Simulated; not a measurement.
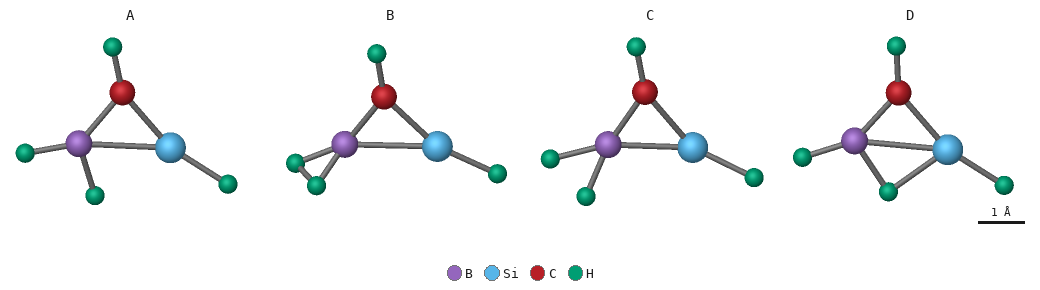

4 geometries from one relaxation of CH4BSi (charge +1), in shuffled order. The picture is a ball-and-stick view, seen at a tilt.

Method: RKS PBE-D4/def2-SVP. (force threshold 0.03 eV/Å; at most 250 steps)

Q: Order the frames from highest to lowest energy.

A: B, C, A, D. They are steps 0, 3, 7, 13, at +288.4 kJ/mol, +154.1 kJ/mol, +41.0 kJ/mol relative to the last. The atom that moves furthest after the best rigid fit is an H atom (1.29 Å). Largest moves by element: H 1.29 Å, B 0.30 Å, Si 0.24 Å, C 0.15 Å. Among the contacts that change: H–Si 2.800 → 1.633 Å, H–H 0.897 → 2.048 Å, B–H 1.150 → 1.408 Å, C–Si 1.693 → 1.719 Å. Bond angles that change, for instance: Si–B–H 121.1° → 52.5°, H–B–H 45.2° → 103.1°, C–B–H 138.9° → 107.9°. After 13 geometry steps the energy has fallen by 288.4 kJ/mol. The largest force component goes from 6.7 to 0.0074 eV/Å.

The run behind this (7 atoms in its input) needed 11 s of wall time on 2 threads of Arm Neoverse V2. The command was `dft run in.yaml --threads 2 --pin off --events-out ev --progress --plain --max-ram 4352MiB`. The host was shared, so the time is rough. The program was a development build.
